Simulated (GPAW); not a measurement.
## 1T-SbSeBr monolayer in an electric field

How does 1T-SbSeBr monolayer screen a perpendicular field?

Method: GPAW, PAW setups; layer in a repeated cell with vacuum, relaxation of atoms and in-plane cell, in the first sound run; inputs show where later runs differ, in GPAW 26.7.0.

**1. Set-up**

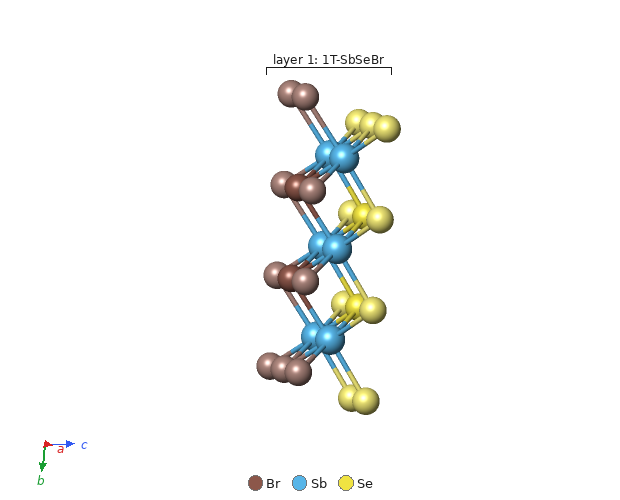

The starting structure, seen from the side, with the c axis across the page (bromine brown, antimony blue, selenium yellow). 1×2×1 cells are drawn. Some periodic images of atoms are drawn too.

The cell holds 3 atoms: 1 Br, 1 Sb and 1 Se. Cell: a = 4.120 Å, b = 4.120 Å, c = 18.907 Å, α = 90.0°, β = 90.0°, γ = 120.0°. Vacuum lies along c.

**2. Relaxation**

The atoms are relaxed first, since the surface dipole, and with it the work function, follows the positions of the outer layers.

Contents of run.py:

```python
import json
import numpy as np
from ase import Atoms
from ase.filters import FrechetCellFilter
from ase.optimize import BFGS
from gpaw import GPAW, PW

slab = Atoms(
    ['Br', 'Sb', 'Se'],
    positions=[
        [2.06000, 1.18934, 8.00000],
        [0.00000, 0.00000, 9.51336],
        [-0.00000, 2.37868, 10.90690]],
    cell=[[4.12, 0.0, 0.0], [-2.06, 3.56802, 0.0], [0.0, 0.0, 18.9069]],
    pbc=[True, True, True])

slab.calc = GPAW(mode=PW(600), xc='PBE', kpts={'size': (9, 9, 1), 'gamma': True},
                 occupations={'name': 'fermi-dirac', 'width': 0.05}, nbands='160%',
                 convergence={'density': 1e-05}, maxiter=200,
                 symmetry={'tolerance': 1e-3}, txt='slab.txt')
result = {}
# The in-plane cell is free; stress needs a cell that repeats along all three vectors
path = []
opt = BFGS(FrechetCellFilter(slab, mask=[1, 1, 0, 0, 0, 1]), maxstep=0.2)
opt.attach(lambda: path.append((slab.get_potential_energy(), slab.positions.tolist(), slab.get_forces().tolist())))
result['relaxed'] = bool(opt.run(fmax=0.02, steps=45))
result['path'] = path
result['cell'] = slab.cell.tolist()
print('in-plane lattice', slab.cell.cellpar().round(4)[[0, 1, 5]])
energy = slab.get_potential_energy()
fermi = slab.calc.get_fermi_level()
v = slab.calc.get_electrostatic_potential().mean((0, 1)) - fermi
n = slab.calc.get_pseudo_density().mean((0, 1))
L = slab.cell[2, 2]
z = np.arange(len(v)) * L / len(v)
low, high = slab.positions[:, 2].min(), slab.positions[:, 2].max()
below, above = np.interp([low - 5.8, high + 5.8], z, v)
slopes = [np.interp(x, z, np.gradient(v, z)) for x in (low - 5.8, high + 5.8)]
eps = np.array([[slab.calc.get_eigenvalues(k, s) for k in range(len(slab.calc.get_ibz_k_points()))]
                for s in range(slab.calc.get_number_of_spins())]) - fermi
top, bottom = eps[eps < 0].max(), eps[eps > 0].min()
dipole = slab.get_dipole_moment()[2]
print(f'energy {energy:.4f} eV, Fermi level {fermi:.4f} eV, dipole {dipole:.5f} e A')
print(f'potential 5.8 A off the faces, from the Fermi level: lower {below:.4f} eV, upper {above:.4f} eV')
print(f'slope of the potential there: lower {slopes[0]:.5f}, upper {slopes[1]:.5f} eV/A')
print(f'nearest levels on the mesh: {top:.4f} and {bottom:.4f} eV')
print('magnetic moment', round(slab.get_magnetic_moment(), 3))
result.update(energy=energy, fermi=fermi, dipole=dipole, below=below, above=above, slopes=slopes, edges=[top, bottom],
              z=z.tolist(), v=v.tolist(), n=n.tolist(), positions=slab.positions.tolist(),
              forces=slab.get_forces(apply_constraint=False).tolist(), moments=slab.get_magnetic_moments().tolist())
json.dump(result, open('result.json', 'w'))
```

The run is started by

```sh
$ OMP_NUM_THREADS=1 OPENBLAS_NUM_THREADS=1 python run.py
```

What it wrote:

```text
Step          Energy          fmax
BFGS:    0      -10.456288        1.750318
BFGS:    1      -10.540284        1.484133
BFGS:    2      -10.739136        0.414841
BFGS:    3      -10.749720        0.306435
BFGS:    4      -10.757578        0.368707
BFGS:    5      -10.772106        0.398496
BFGS:    6      -10.791583        0.329814
BFGS:    7      -10.806961        0.198230
BFGS:    8      -10.812994        0.089392
BFGS:    9      -10.813577        0.040564
BFGS:   10      -10.813638        0.026442
BFGS:   11      -10.813679        0.011274
in-plane lattice [  4.0738   4.0738 120.    ]
energy -10.8137 eV, Fermi level -2.1406 eV, dipole 0.05394 e A
potential 5.8 A off the faces, from the Fermi level: lower 5.4164 eV, upper 5.2770 eV
slope of the potential there: lower 0.03584, upper 0.03586 eV/A
nearest levels on the mesh: -0.6421 and 0.5427 eV
magnetic moment 0.0
```

Wall time 5.8 min (1 thread of Intel Xeon Platinum 8375C at 2.90GHz (Ice Lake), shared host); peak memory 0.42 GiB.

Numbers from this step:

```yaml
dipole_along_the_normal: 0.05394 e·Å
levels_nearest_the_fermi_level_on_the_mesh: -0.6421, 0.5427 eV from the Fermi level
```

The electrostatic potential energy of an electron (without an applied field's), less the Fermi level, planar mean by z:

```csv
z (Å),"electrostatic potential energy of an electron (without an applied field's), less the Fermi level, planar mean (eV)"
0,5.35
1,5.38
2,5.42
3,5.46
4,5.49
5,5.52
6,5.39
7,1.55
8,-6.55
9,-4.67
10,-9.18
11,-11.9
12,2.40
13,5.00
14,5.16
15,5.21
16,5.24
17,5.28
18,5.32
```

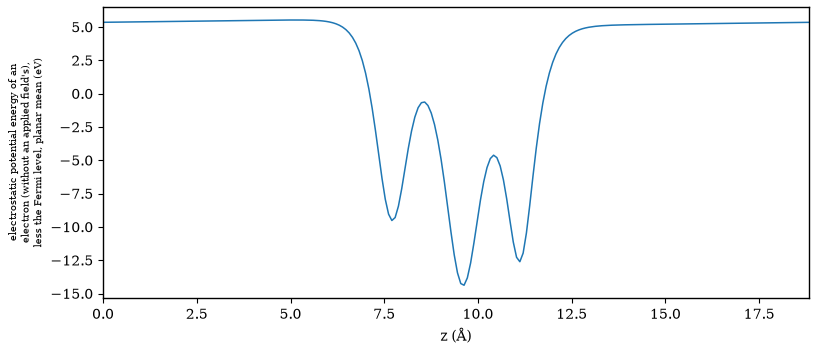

Electrostatic potential energy of an electron (without an applied field's), less the Fermi level, planar mean, plotted against z.

The pseudo valence density, planar mean oscillates, so the rows of the table below give means over windows of 1 Å about each position, cut where the curve ends. Its maxima inside the range that stand out by 2 % of the span (Å: e/Å³): 8.1: 0.305, 9.6: 1.10, 11.6: 0.259. Its minima: 8.8: 0.225, 11.2: 0.164.

Table of pseudo valence density, planar mean by z; means over each step:

```csv
z (Å),"pseudo valence density, planar mean (e/Å³)"
4,2.7e-5
5,6.2e-4
6,0.0149
7,0.180
8,0.280
9,0.442
10,0.638
11,0.249
12,0.133
13,0.0101
14,5.1e-4
15,2.7e-5
```

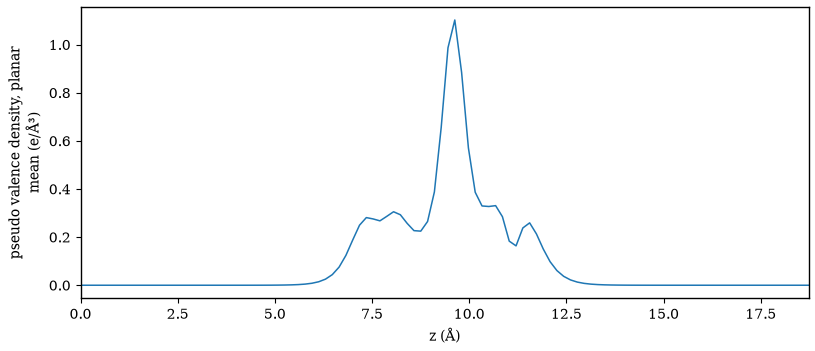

Pseudo valence density, planar mean against z.

The relaxation lowered the energy of the cell by 0.357 eV (energies extrapolated to zero smearing; the optimiser's log prints free energies). The largest force left on a free atom is 0.011 eV/Å.

**3. The slab's potential**

The work function is the vacuum plateau of the electrostatic potential less the Fermi level; a dipole layer lets the two faces have plateaus of their own.

This step: GPAW, PAW setups; slab in vacuum (GPAW 26.7.0).

The cell differs from the one that the last finished run ended in (c 18.907 → 19.418 Å).

Changes to run.py since step 2:

```diff
@@ -3,4 +3,2 @@
 from ase import Atoms
-from ase.filters import FrechetCellFilter
-from ase.optimize import BFGS
 from gpaw import GPAW, PW
@@ -10,21 +8,14 @@
     positions=[
-        [2.06000, 1.18934, 8.00000],
-        [0.00000, 0.00000, 9.51336],
-        [-0.00000, 2.37868, 10.90690]],
-    cell=[[4.12, 0.0, 0.0], [-2.06, 3.56802, 0.0], [0.0, 0.0, 18.9069]],
-    pbc=[True, True, True])
+        [2.03688, 1.17599, 8.00000],
+        [0.00000, 0.00000, 9.88844],
+        [0.00000, 2.35198, 11.41798]],
+    cell=[[4.07376, 0.0, 0.0], [-2.03688, 3.52797, 0.0], [0.0, 0.0, 19.418]],
+    pbc=[True, True, False])
 
-slab.calc = GPAW(mode=PW(600), xc='PBE', kpts={'size': (9, 9, 1), 'gamma': True},
+slab.calc = GPAW(mode=PW(400), xc='PBE', kpts={'size': (9, 9, 1), 'gamma': True},
                  occupations={'name': 'fermi-dirac', 'width': 0.05}, nbands='160%',
                  convergence={'density': 1e-05}, maxiter=200,
+                 poissonsolver={'dipolelayer': 'xy'},
                  symmetry={'tolerance': 1e-3}, txt='slab.txt')
 result = {}
-# The in-plane cell is free; stress needs a cell that repeats along all three vectors
-path = []
-opt = BFGS(FrechetCellFilter(slab, mask=[1, 1, 0, 0, 0, 1]), maxstep=0.2)
-opt.attach(lambda: path.append((slab.get_potential_energy(), slab.positions.tolist(), slab.get_forces().tolist())))
-result['relaxed'] = bool(opt.run(fmax=0.02, steps=45))
-result['path'] = path
-result['cell'] = slab.cell.tolist()
-print('in-plane lattice', slab.cell.cellpar().round(4)[[0, 1, 5]])
 energy = slab.get_potential_energy()
```

What it wrote:

```text
energy -10.6743 eV, Fermi level -2.2273 eV, dipole 0.03882 e A
potential 5.8 A off the faces, from the Fermi level: lower 5.5940 eV, upper 5.1072 eV
slope of the potential there: lower -0.00005, upper 0.00006 eV/A
nearest levels on the mesh: -0.6436 and 0.5443 eV
magnetic moment 0.0
```

Wall time 15 s (1 thread); peak memory 0.22 GiB.

This step gave:

| Property | Result |
| --- | --- |
| dipole along the normal | 0.03882 e·Å |
| levels nearest the Fermi level on the mesh | -0.6436, 0.5443 eV from the Fermi level |
| upper work function | 5.107 eV |
| lower work function | 5.594 eV |
| upper ionisation energy | 5.751 eV |

Electrostatic potential energy of an electron (without an applied field's), less the Fermi level, planar mean against z:

| z (Å) | electrostatic potential energy of an electron (without an applied field's), less the Fermi level, planar mean (eV) |
| --- | --- |
| 0 | 5.35 |
| 1 | 5.59 |
| 2 | 5.59 |
| 3 | 5.59 |
| 4 | 5.59 |
| 5 | 5.59 |
| 6 | 5.53 |
| 7 | 3.98 |
| 8 | -9.45 |
| 9 | -1.17 |
| 10 | -13.8 |
| 11 | -6.88 |
| 12 | -1.16 |
| 13 | 4.76 |
| 14 | 5.09 |
| 15 | 5.11 |
| 16 | 5.11 |
| 17 | 5.11 |
| 18 | 5.11 |
| 19 | 5.11 |

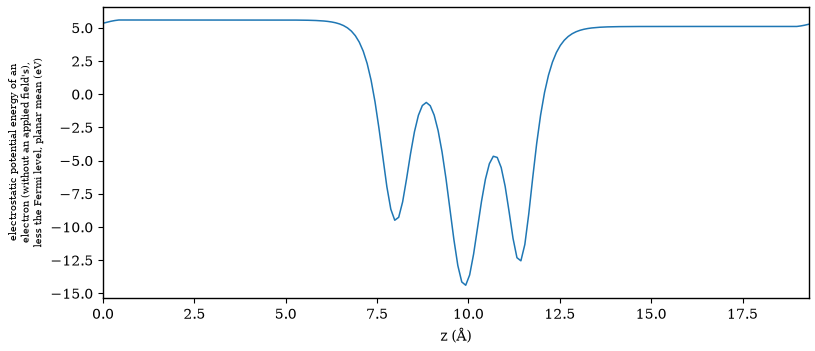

Electrostatic potential energy of an electron (without an applied field's), less the Fermi level, planar mean, plotted against z.

The pseudo valence density, planar mean oscillates, so the rows of the table below give means over windows of 2 Å about each position, cut where the curve ends. Its maxima inside the range that stand out by 2 % of the span (Å: e/Å³): 8.4: 0.305, 9.9: 1.10, 11.9: 0.257. Its minima: 9.1: 0.226, 11.4: 0.154.

Pseudo valence density, planar mean against z; means over each step:

```csv
z (Å),"pseudo valence density, planar mean (e/Å³)"
4,2.6e-5
6,0.0153
8,0.246
10,0.550
12,0.160
14,0.00295
16,8.7e-6
```

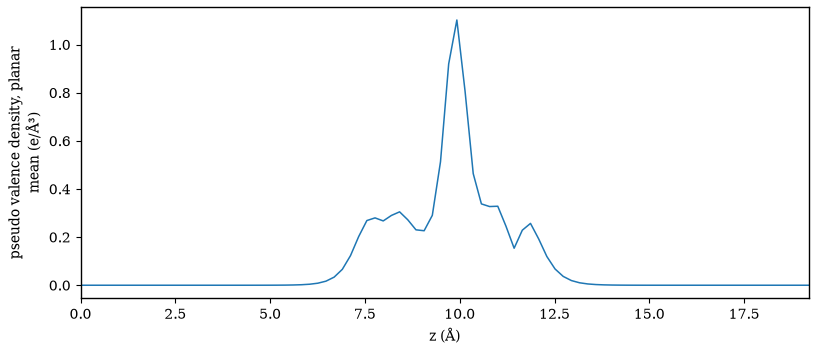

Pseudo valence density, planar mean against z.

The layer is gapped, so the Fermi level lies somewhere inside the gap, set by smearing and numerics, and these work functions are no property of the material; the band edges below the vacuum level are. The potential is flat to 5.8e-5 eV/Å where it is read, so the vacuum is wide enough.

**4. Field on**

A uniform field along the normal polarises the slab; the atoms stay fixed, so this is the electronic response alone.

Changes to run.py since step 3:

```diff
@@ -4,2 +4,3 @@
 from gpaw import GPAW, PW
+from gpaw.external import ConstantElectricField
 
@@ -18,2 +19,3 @@
                  poissonsolver={'dipolelayer': 'xy'},
+                 external=ConstantElectricField(-0.2, [0, 0, 1]),
                  symmetry={'tolerance': 1e-3}, txt='slab.txt')
```

What it wrote:

```text
energy -10.6749 eV, Fermi level -2.2425 eV, dipole -0.04537 e A
potential 5.8 A off the faces, from the Fermi level: lower 5.0854 eV, upper 5.6566 eV
slope of the potential there: lower -0.00003, upper 0.00005 eV/A
nearest levels on the mesh: -0.6477 and 0.5488 eV
magnetic moment 0.0
```

Elapsed: 36 s, on 1 thread; peak memory 0.33 GiB.

This step gave:

```yaml
dipole_along_the_normal: -0.04537 e·Å
levels_nearest_the_fermi_level_on_the_mesh: -0.6477, 0.5488 eV from the Fermi level
potential_below_the_slab_the_applied_field_s_own_ramp_left_out: 5.085 eV from the Fermi level
potential_above_the_slab_the_applied_field_s_own_ramp_left_out: 5.657 eV from the Fermi level
```

Electrostatic potential energy of an electron (without an applied field's), less the Fermi level, planar mean against z:

```csv
z (Å),"electrostatic potential energy of an electron (without an applied field's), less the Fermi level, planar mean (eV)"
0,5.37
1,5.09
2,5.09
3,5.09
4,5.09
5,5.08
6,5.02
7,3.52
8,-9.77
9,-1.30
10,-13.8
11,-6.63
12,-0.728
13,5.29
14,5.64
15,5.66
16,5.66
17,5.66
18,5.66
19,5.65
```

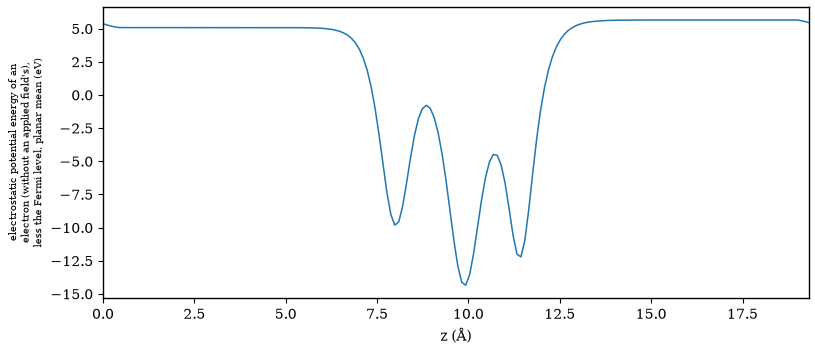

Electrostatic potential energy of an electron (without an applied field's), less the Fermi level, planar mean, plotted against z.

Force by atom:

```
atom  x (eV/Å)  y (eV/Å)  z (eV/Å)    size
 Br1    0.0000    0.0000    0.0424  0.0424
 Sb2    0.0000    0.0000   -0.0757  0.0757
 Se3    0.0000    0.0000    0.0353  0.0353
```

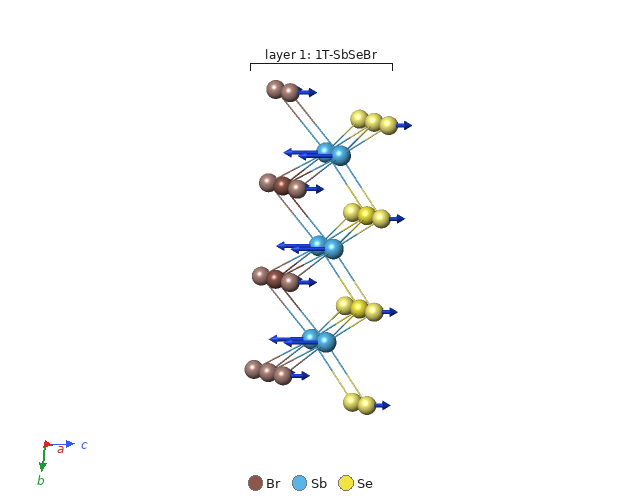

Force as arrows, the longest 0.0757 eV/Å. 1×2×1 cells are drawn. Some periodic images of atoms are drawn too.

The dipole is now -0.0454 e Å, against 0.039 in the run without a field.

**5. Field on**

Changes to run.py since step 4:

```diff
@@ -19,3 +19,3 @@
                  poissonsolver={'dipolelayer': 'xy'},
-                 external=ConstantElectricField(-0.2, [0, 0, 1]),
+                 external=ConstantElectricField(-0.1, [0, 0, 1]),
                  symmetry={'tolerance': 1e-3}, txt='slab.txt')
```

What it wrote:

```text
energy -10.6725 eV, Fermi level -2.2345 eV, dipole -0.00333 e A
potential 5.8 A off the faces, from the Fermi level: lower 5.3392 eV, upper 5.3811 eV
slope of the potential there: lower -0.00004, upper 0.00005 eV/A
nearest levels on the mesh: -0.6457 and 0.5466 eV
magnetic moment 0.0
```

It took 36 s on 1 thread; peak memory 0.33 GiB.

Numbers from this step:

* dipole along the normal: -0.003326 e·Å
* levels nearest the Fermi level on the mesh: -0.6457, 0.5466 eV from the Fermi level
* potential below the slab, the applied field's own ramp left out: 5.339 eV from the Fermi level
* potential above the slab, the applied field's own ramp left out: 5.381 eV from the Fermi level

The electrostatic potential energy of an electron (without an applied field's), less the Fermi level, planar mean by z:

```
z (Å)  electrostatic potential energy of an electron (without an applied field's), less the Fermi level, planar mean (eV)
    0                                                                                                                5.36
    1                                                                                                                5.34
    2                                                                                                                5.34
    3                                                                                                                5.34
    4                                                                                                                5.34
    5                                                                                                                5.34
    6                                                                                                                5.28
    7                                                                                                                3.75
    8                                                                                                               -9.61
    9                                                                                                               -1.23
   10                                                                                                               -13.8
   11                                                                                                               -6.75
   12                                                                                                              -0.943
   13                                                                                                                5.03
   14                                                                                                                5.36
   15                                                                                                                5.38
   16                                                                                                                5.38
   17                                                                                                                5.38
   18                                                                                                                5.38
   19                                                                                                                5.38
```

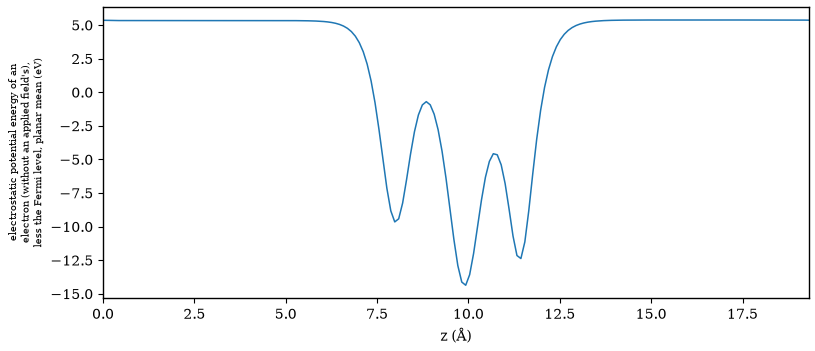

Electrostatic potential energy of an electron (without an applied field's), less the Fermi level, planar mean against z.

The dipole is now -0.00333 e Å, against 0.039 in the run without a field.

**6. In a field**

Changes to run.py since step 5:

```diff
@@ -19,3 +19,3 @@
                  poissonsolver={'dipolelayer': 'xy'},
-                 external=ConstantElectricField(-0.1, [0, 0, 1]),
+                 external=ConstantElectricField(-0.05, [0, 0, 1]),
                  symmetry={'tolerance': 1e-3}, txt='slab.txt')
```

What it wrote:

```text
energy -10.6728 eV, Fermi level -2.2308 eV, dipole 0.01768 e A
potential 5.8 A off the faces, from the Fermi level: lower 5.4665 eV, upper 5.2439 eV
slope of the potential there: lower -0.00004, upper 0.00005 eV/A
nearest levels on the mesh: -0.6447 and 0.5455 eV
magnetic moment 0.0
```

It took 37 s on 1 thread; peak memory 0.32 GiB.

**7. In a field**

Changes to run.py since step 6:

```diff
@@ -19,3 +19,3 @@
                  poissonsolver={'dipolelayer': 'xy'},
-                 external=ConstantElectricField(-0.05, [0, 0, 1]),
+                 external=ConstantElectricField(0.05, [0, 0, 1]),
                  symmetry={'tolerance': 1e-3}, txt='slab.txt')
```

What it wrote:

```text
energy -10.6767 eV, Fermi level -2.2239 eV, dipole 0.05963 e A
potential 5.8 A off the faces, from the Fermi level: lower 5.7216 eV, upper 4.9707 eV
slope of the potential there: lower -0.00004, upper 0.00004 eV/A
nearest levels on the mesh: -0.6426 and 0.5432 eV
magnetic moment 0.0
```

Run time: 37 s. Hardware: 1 thread; peak memory 0.33 GiB.

**8. In a field**

Changes to run.py since step 7:

```diff
@@ -19,3 +19,3 @@
                  poissonsolver={'dipolelayer': 'xy'},
-                 external=ConstantElectricField(0.05, [0, 0, 1]),
+                 external=ConstantElectricField(0.1, [0, 0, 1]),
                  symmetry={'tolerance': 1e-3}, txt='slab.txt')
```

What it wrote:

```text
energy -10.6802 eV, Fermi level -2.2208 eV, dipole 0.08060 e A
potential 5.8 A off the faces, from the Fermi level: lower 5.8495 eV, upper 4.8347 eV
slope of the potential there: lower -0.00004, upper 0.00004 eV/A
nearest levels on the mesh: -0.6416 and 0.5421 eV
magnetic moment 0.0
```

It took 36 s on 1 thread; peak memory 0.33 GiB.

The dipole is now 0.0806 e Å, against 0.039 in the run without a field.

**9. Field on**

Changes to run.py since step 8:

```diff
@@ -19,3 +19,3 @@
                  poissonsolver={'dipolelayer': 'xy'},
-                 external=ConstantElectricField(0.1, [0, 0, 1]),
+                 external=ConstantElectricField(0.2, [0, 0, 1]),
                  symmetry={'tolerance': 1e-3}, txt='slab.txt')
```

What it wrote:

```text
energy -10.6904 eV, Fermi level -2.2153 eV, dipole 0.12255 e A
potential 5.8 A off the faces, from the Fermi level: lower 6.1064 eV, upper 4.5634 eV
slope of the potential there: lower -0.00004, upper 0.00004 eV/A
nearest levels on the mesh: -0.6395 and 0.5397 eV
magnetic moment 0.0
```

The job ended after 36 s (1 thread; peak memory 0.32 GiB).

The electrostatic potential energy of an electron (without an applied field's), less the Fermi level, planar mean oscillates, so the rows of the table below give means over windows of 2 Å about each position, cut where the curve ends. Its maxima inside the range that stand out by 2 % of the span (Å: eV): 1.3: 6.11, 8.8: -0.452, 10.7: -4.86. Its minima: 8.0: -9.16, 9.9: -14.4, 11.4: -12.9.

Table of electrostatic potential energy of an electron (without an applied field's), less the Fermi level, planar mean by z; means over each step:

```csv
z (Å),"electrostatic potential energy of an electron (without an applied field's), less the Fermi level, planar mean (eV)"
0,5.96
2,6.11
4,6.11
6,5.84
8,-2.87
10,-8.12
12,-3.19
14,4.51
16,4.56
18,4.56
```

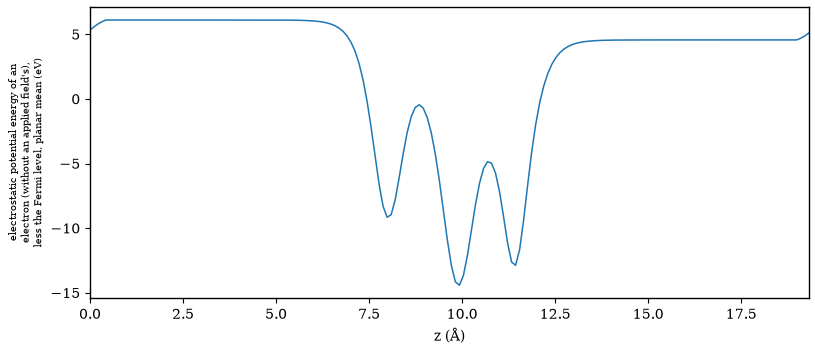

Electrostatic potential energy of an electron (without an applied field's), less the Fermi level, planar mean, plotted against z.

The dipole is now 0.123 e Å, against 0.039 in the run without a field.

(Continued in part 2 of 2.)

[Logs are printed without paths, hosts, clocks, repeated set-up lines and the standing remarks that a program may print on its own settings, such as how far it seeks lower states.]

[Hosts, paths, dates, database ids (printed as entryN), source tags and the programs' standing remarks are cut or masked in the printed files.]
